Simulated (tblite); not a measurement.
## Run report: C$_{5}$H$_{7}$As, geometry relaxation

System: C$_{5}$H$_{7}$As.
Method: GFN2-xTB geometry optimisation, gas phase (tblite 0.8.0).

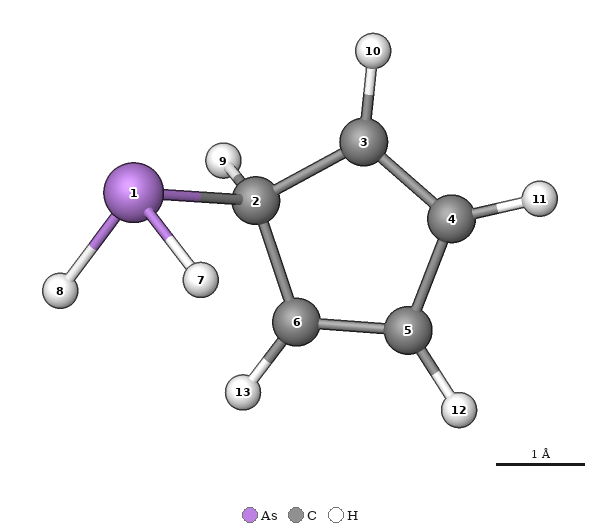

*The input geometry (ball-and-stick view, seen at a tilt; atoms are numbered from 1 in the order of the input).*

Bond lengths as drawn: As–C 1.98 Å, As–H 1.55 to 1.57 Å, C–C 1.32 to 1.49 Å and C–H 1.07 to 1.12 Å.

### Input file
```
{"job": {"xc": "GFN2-xTB", "basis": "xTB", "kind": "relax"}, "charge": 0, "multiplicity": 1}
As     2.239200     0.225900     0.328800
C      0.405800    -0.532600     0.355200
C     -0.556200     0.450700     0.910500
C     -1.477600     0.757900    -0.012900
C     -1.197400    -0.003200    -1.205800
C     -0.123700    -0.743500    -1.020000
H      1.878700     1.242000    -0.816100
H      2.754000    -0.851100    -0.667500
H      0.387400    -1.485600     0.947800
H     -0.545500     0.873500     1.908400
H     -2.299400     1.440400     0.135700
H     -1.773700     0.028900    -2.128000
H      0.304100    -1.402700    -1.749300
```

The first line tells a small driver script what to run in tblite; the rest is the geometry in Å.

Hardware: 1 CPU thread, shared host.

Command:
```bash
OMP_NUM_THREADS=1 python <driver script> task.json out
```

### What the program printed
```
step      E/eV     max force
  0    -451.21788    1.760
  1    -451.26417    1.174
  2    -451.29563    0.500
  3    -451.31735    0.303
  4    -451.32773    0.425
  5    -451.34108    0.471
  6    -451.35058    0.240
  7    -451.35424    0.125
  8    -451.35541    0.082
  9    -451.35619    0.104
 10    -451.35722    0.094
 11    -451.35828    0.119
 12    -451.35929    0.108
 13    -451.36022    0.078
 14    -451.36109    0.077
 15    -451.36174    0.059
 16    -451.36213    0.044
 17    -451.36241    0.048
 18    -451.36277    0.057
 19    -451.36325    0.078
 20    -451.36372    0.070
 21    -451.36402    0.044
 22    -451.36420    0.046
 23    -451.36439    0.047
 24    -451.36466    0.056
 25    -451.36500    0.060
 26    -451.36540    0.056
 27    -451.36586    0.074
 28    -451.36633    0.083
 29    -451.36667    0.065
 30    -451.36685    0.036
 31    -451.36692    0.020
 32    -451.36697    0.027
 33    -451.36702    0.027
 34    -451.36705    0.018
 35    -451.36707    0.012
 36    -451.36708    0.011
 37    -451.36710    0.015
 38    -451.36711    0.015
 39    -451.36713    0.011
 40    -451.36714    0.010
 41    -451.36716    0.011
 42    -451.36717    0.012
 43    -451.36719    0.011
 44    -451.36721    0.013
 45    -451.36723    0.016
 46    -451.36726    0.015
 47    -451.36729    0.017
 48    -451.36732    0.016
 49    -451.36733    0.011
 50    -451.36734    0.006
 51    -451.36734    0.005
 52    -451.36735    0.006
 53    -451.36735    0.008
 54    -451.36736    0.009
 55    -451.36737    0.006
 56    -451.36737    0.006
 57    -451.36738    0.006
 58    -451.36738    0.008
 59    -451.36739    0.011
 60    -451.36740    0.011
 61    -451.36741    0.007
 62    -451.36742    0.007
 63    -451.36742    0.005
 64    -451.36743    0.006
 65    -451.36744    0.006
 66    -451.36744    0.006
 67    -451.36745    0.006
 68    -451.36745    0.006
 69    -451.36745    0.005
 70    -451.36745    0.004
 71    -451.36746    0.003
```

### Trajectory as extended XYZ (Å, eV, eV/Å), 12 frames, from step=0 to step=71
```
13
Properties=species:S:1:pos:R:3:forces:R:3 step=0 energy=-451.21788
As    2.2392    0.2259    0.3288    0.0930   0.1390  -0.7170
C     0.4058   -0.5326    0.3552   -0.4080  -0.7170   0.2680
C    -0.5562    0.4507    0.9105   -0.1720   0.2700   0.3490
C    -1.4776    0.7579   -0.0129   -0.1330   0.0180  -0.0430
C    -1.1974   -0.0032   -1.2058   -1.3620   0.8950  -0.6640
C    -0.1237   -0.7435   -1.0200    1.0330  -0.7420   0.3410
H     1.8787    1.2420   -0.8161    0.2950  -0.6330   0.4880
H     2.7540   -0.8511   -0.6675   -0.1800   0.5240   0.2290
H     0.3874   -1.4856    0.9478    0.2850   0.6380  -0.3370
H    -0.5455    0.8735    1.9084    0.2340  -0.2490  -0.0930
H    -2.2994    1.4404    0.1357    0.0380  -0.0540  -0.1870
H    -1.7737    0.0289   -2.1280    0.0620   0.1170   0.3480
H     0.3041   -1.4027   -1.7493    0.2150  -0.2050   0.0180
13
Properties=species:S:1:pos:R:3:forces:R:3 step=6 energy=-451.35058
As    2.2326    0.2306    0.3159   -0.0430  -0.0230   0.2350
C     0.3729   -0.5384    0.3510    0.0440  -0.1810   0.1110
C    -0.5781    0.4494    0.9177   -0.0410  -0.0300  -0.1490
C    -1.4912    0.7631   -0.0204    0.1250  -0.0480   0.0510
C    -1.2115    0.0161   -1.2223   -0.0430  -0.0200   0.0840
C    -0.1362   -0.7648   -1.0197   -0.0090   0.1150   0.1140
H     1.9156    1.1651   -0.7925    0.0140   0.1280  -0.1820
H     2.7324   -0.7829   -0.6686    0.0280  -0.0320  -0.0840
H     0.4440   -1.4578    0.9492    0.0470   0.1090  -0.0520
H    -0.5083    0.8382    1.9209   -0.0240  -0.0630  -0.0110
H    -2.3098    1.4493    0.1004   -0.0290   0.0420  -0.0760
H    -1.7987    0.0632   -2.1208   -0.0410   0.0780  -0.0470
H     0.3318   -1.4306   -1.7237   -0.0280  -0.0750   0.0050
13
Properties=species:S:1:pos:R:3:forces:R:3 step=12 energy=-451.35929
As    2.2231    0.2388    0.3209    0.0110   0.0250   0.0050
C     0.3693   -0.5483    0.3563    0.0300   0.0090  -0.0300
C    -0.5800    0.4406    0.9159   -0.0390  -0.0050   0.0410
C    -1.4878    0.7641   -0.0210   -0.0060   0.0040  -0.0020
C    -1.2165    0.0124   -1.2176    0.0300   0.0580  -0.0510
C    -0.1382   -0.7640   -1.0138   -0.0350  -0.1020  -0.0100
H     1.9318    1.1760   -0.8090   -0.0130   0.0240  -0.0220
H     2.7341   -0.7722   -0.6711    0.0080   0.0010   0.0060
H     0.4629   -1.4593    0.9551    0.0060   0.0010  -0.0090
H    -0.5145    0.8160    1.9216   -0.0180   0.0130   0.0810
H    -2.3045    1.4570    0.0778    0.0080   0.0360   0.0240
H    -1.8007    0.0868   -2.1184    0.0220  -0.0140  -0.0060
H     0.3166   -1.4474   -1.7098   -0.0050  -0.0500  -0.0250
13
Properties=species:S:1:pos:R:3:forces:R:3 step=19 energy=-451.36325
As    2.2143    0.2560    0.3147   -0.0160   0.0120  -0.0370
C     0.3639   -0.5551    0.3571    0.0490   0.0080  -0.0290
C    -0.5857    0.4304    0.9230   -0.0110   0.0200  -0.0160
C    -1.4792    0.7713   -0.0224   -0.0090  -0.0070  -0.0210
C    -1.2073    0.0207   -1.2209   -0.0360   0.0130  -0.0350
C    -0.1476   -0.7802   -1.0102    0.0320  -0.0120  -0.0210
H     1.9320    1.1902   -0.8258   -0.0340  -0.0350   0.0190
H     2.7395   -0.7612   -0.6663   -0.0070   0.0240   0.0150
H     0.4794   -1.4603    0.9558    0.0080  -0.0650   0.0420
H    -0.5319    0.7960    1.9348    0.0070  -0.0070   0.0120
H    -2.2885    1.4735    0.0764    0.0120   0.0180   0.0050
H    -1.7882    0.0964   -2.1248    0.0270   0.0050   0.0240
H     0.2949   -1.4773   -1.7045   -0.0220   0.0270   0.0430
13
Properties=species:S:1:pos:R:3:forces:R:3 step=25 energy=-451.36500
As    2.2055    0.2695    0.3106   -0.0200  -0.0040   0.0070
C     0.3657   -0.5638    0.3595   -0.0590  -0.0020   0.0110
C    -0.5840    0.4263    0.9222   -0.0080  -0.0230   0.0200
C    -1.4732    0.7755   -0.0252    0.0400   0.0180   0.0040
C    -1.2011    0.0260   -1.2247    0.0120  -0.0200   0.0370
C    -0.1479   -0.7838   -1.0079   -0.0070   0.0020   0.0020
H     1.9035    1.1843   -0.8355   -0.0290   0.0060  -0.0120
H     2.7417   -0.7467   -0.6615    0.0110  -0.0030  -0.0080
H     0.4875   -1.4708    0.9606   -0.0130   0.0360  -0.0240
H    -0.5371    0.7820    1.9387    0.0140   0.0070  -0.0130
H    -2.2724    1.4903    0.0782    0.0240  -0.0270  -0.0250
H    -1.7752    0.1027   -2.1321    0.0120   0.0150   0.0200
H     0.2826   -1.4909   -1.6961    0.0240  -0.0030  -0.0180
13
Properties=species:S:1:pos:R:3:forces:R:3 step=32 energy=-451.36697
As    2.1846    0.2857    0.3040    0.0020  -0.0020   0.0040
C     0.3596   -0.5787    0.3655   -0.0180  -0.0140   0.0140
C    -0.5834    0.4158    0.9288    0.0100   0.0020  -0.0020
C    -1.4567    0.7821   -0.0266   -0.0040  -0.0010   0.0050
C    -1.1892    0.0291   -1.2232    0.0100   0.0040   0.0030
C    -0.1477   -0.7947   -1.0037   -0.0090   0.0020   0.0070
H     1.8481    1.1767   -0.8511    0.0020   0.0110  -0.0060
H     2.7470   -0.7283   -0.6577   -0.0070   0.0000  -0.0080
H     0.4893   -1.4832    0.9649    0.0030  -0.0020   0.0060
H    -0.5333    0.7719    1.9448    0.0010   0.0020  -0.0090
H    -2.2466    1.5071    0.0654   -0.0010   0.0020   0.0050
H    -1.7565    0.1210   -2.1325   -0.0020  -0.0010  -0.0150
H     0.2805   -1.5040   -1.6916    0.0130  -0.0010  -0.0050
13
Properties=species:S:1:pos:R:3:forces:R:3 step=38 energy=-451.36711
As    2.1821    0.2861    0.3028   -0.0050  -0.0050  -0.0030
C     0.3569   -0.5821    0.3674    0.0140   0.0050   0.0010
C    -0.5836    0.4148    0.9290    0.0000  -0.0020   0.0020
C    -1.4558    0.7824   -0.0269   -0.0020  -0.0020   0.0020
C    -1.1879    0.0297   -1.2235    0.0010  -0.0040  -0.0010
C    -0.1488   -0.7968   -1.0023    0.0050  -0.0010   0.0030
H     1.8451    1.1785   -0.8523   -0.0010   0.0000   0.0050
H     2.7444   -0.7268   -0.6604   -0.0060   0.0010  -0.0060
H     0.4896   -1.4854    0.9682   -0.0020   0.0020   0.0000
H    -0.5323    0.7726    1.9441   -0.0030   0.0010   0.0040
H    -2.2444    1.5085    0.0661   -0.0020   0.0050  -0.0020
H    -1.7533    0.1222   -2.1343    0.0020   0.0020  -0.0050
H     0.2834   -1.5033   -1.6909   -0.0010  -0.0030   0.0000
13
Properties=species:S:1:pos:R:3:forces:R:3 step=45 energy=-451.36723
As    2.1812    0.2837    0.3006    0.0100   0.0020  -0.0030
C     0.3568   -0.5828    0.3700    0.0050  -0.0010  -0.0030
C    -0.5840    0.4144    0.9304   -0.0060  -0.0020  -0.0030
C    -1.4554    0.7812   -0.0266    0.0080   0.0100  -0.0090
C    -1.1854    0.0288   -1.2232    0.0010   0.0060  -0.0050
C    -0.1469   -0.7980   -1.0005   -0.0040  -0.0050   0.0030
H     1.8406    1.1815   -0.8494   -0.0040   0.0020   0.0070
H     2.7358   -0.7253   -0.6707    0.0010  -0.0020  -0.0040
H     0.4894   -1.4850    0.9719    0.0000  -0.0060   0.0030
H    -0.5343    0.7730    1.9455   -0.0010  -0.0030  -0.0010
H    -2.2417    1.5103    0.0646   -0.0050  -0.0050  -0.0030
H    -1.7461    0.1240   -2.1369   -0.0030  -0.0020   0.0070
H     0.2854   -1.5052   -1.6889   -0.0020   0.0060   0.0100
13
Properties=species:S:1:pos:R:3:forces:R:3 step=51 energy=-451.36734
As    2.1832    0.2801    0.2979    0.0000  -0.0020   0.0010
C     0.3571   -0.5833    0.3729   -0.0030  -0.0010  -0.0020
C    -0.5842    0.4147    0.9311    0.0000   0.0020  -0.0010
C    -1.4529    0.7830   -0.0280   -0.0010  -0.0020  -0.0010
C    -1.1815    0.0299   -1.2237   -0.0020  -0.0010   0.0000
C    -0.1456   -0.7992   -0.9978    0.0000   0.0000  -0.0030
H     1.8353    1.1857   -0.8435    0.0000   0.0020   0.0030
H     2.7279   -0.7249   -0.6830    0.0040   0.0020  -0.0020
H     0.4893   -1.4852    0.9755   -0.0020   0.0000   0.0010
H    -0.5374    0.7722    1.9466    0.0010   0.0000   0.0000
H    -2.2415    1.5098    0.0615    0.0040   0.0020   0.0010
H    -1.7414    0.1246   -2.1378   -0.0010  -0.0010   0.0020
H     0.2872   -1.5070   -1.6848    0.0010  -0.0030   0.0010
13
Properties=species:S:1:pos:R:3:forces:R:3 step=58 energy=-451.36738
As    2.1839    0.2777    0.2976   -0.0020  -0.0020   0.0030
C     0.3567   -0.5842    0.3731    0.0000   0.0000   0.0060
C    -0.5839    0.4152    0.9306    0.0030  -0.0020   0.0020
C    -1.4521    0.7832   -0.0289    0.0030   0.0030   0.0040
C    -1.1812    0.0292   -1.2242    0.0030  -0.0030   0.0040
C    -0.1459   -0.8005   -0.9975    0.0000   0.0020   0.0030
H     1.8335    1.1891   -0.8383    0.0010   0.0020   0.0010
H     2.7282   -0.7222   -0.6892   -0.0020   0.0040   0.0010
H     0.4873   -1.4854    0.9773    0.0000   0.0010  -0.0040
H    -0.5379    0.7721    1.9464    0.0020   0.0020  -0.0040
H    -2.2392    1.5115    0.0605   -0.0020   0.0010  -0.0020
H    -1.7414    0.1242   -2.1378   -0.0030  -0.0020  -0.0070
H     0.2876   -1.5094   -1.6827   -0.0020  -0.0040  -0.0070
13
Properties=species:S:1:pos:R:3:forces:R:3 step=64 energy=-451.36743
As    2.1840    0.2751    0.2995   -0.0010   0.0040   0.0000
C     0.3563   -0.5859    0.3737    0.0020  -0.0010  -0.0060
C    -0.5826    0.4155    0.9301   -0.0010  -0.0010  -0.0020
C    -1.4502    0.7842   -0.0299   -0.0020  -0.0030  -0.0020
C    -1.1810    0.0276   -1.2241    0.0000   0.0040  -0.0030
C    -0.1465   -0.8029   -0.9969   -0.0010  -0.0020  -0.0020
H     1.8320    1.1940   -0.8300   -0.0010   0.0020   0.0040
H     2.7273   -0.7163   -0.6959   -0.0030  -0.0040   0.0020
H     0.4850   -1.4872    0.9779    0.0030  -0.0010   0.0010
H    -0.5360    0.7739    1.9452    0.0030   0.0010  -0.0010
H    -2.2362    1.5140    0.0583    0.0020  -0.0010   0.0000
H    -1.7412    0.1215   -2.1382    0.0010   0.0000   0.0050
H     0.2848   -1.5130   -1.6827   -0.0020   0.0010   0.0060
13
Properties=species:S:1:pos:R:3:forces:R:3 step=71 energy=-451.36746
As    2.1837    0.2741    0.3008    0.0010   0.0010   0.0000
C     0.3563   -0.5870    0.3732    0.0000   0.0000  -0.0010
C    -0.5819    0.4152    0.9293    0.0000   0.0020   0.0000
C    -1.4492    0.7842   -0.0307    0.0000   0.0010  -0.0020
C    -1.1807    0.0272   -1.2245   -0.0020  -0.0020   0.0000
C    -0.1470   -0.8042   -0.9970    0.0000  -0.0010  -0.0010
H     1.8303    1.1982   -0.8239    0.0000   0.0000   0.0000
H     2.7251   -0.7143   -0.6986   -0.0010   0.0000   0.0000
H     0.4850   -1.4882    0.9776    0.0000  -0.0020   0.0000
H    -0.5334    0.7754    1.9437    0.0000   0.0000   0.0020
H    -2.2342    1.5152    0.0570    0.0000   0.0000   0.0010
H    -1.7414    0.1206   -2.1383    0.0010   0.0010   0.0010
H     0.2830   -1.5160   -1.6818    0.0010   0.0000   0.0000
```

### Key numbers

```tsv
quantity	value
outcome	converged
total energy	−451.3675 eV
peak memory	0.18 GiB
```

Cost: the GFN2-xTB geometry optimisation behind this (13 atoms in its input) took 0.25 s on one thread of Intel Xeon 6975P-C. The machine was shared, so the time is rough.
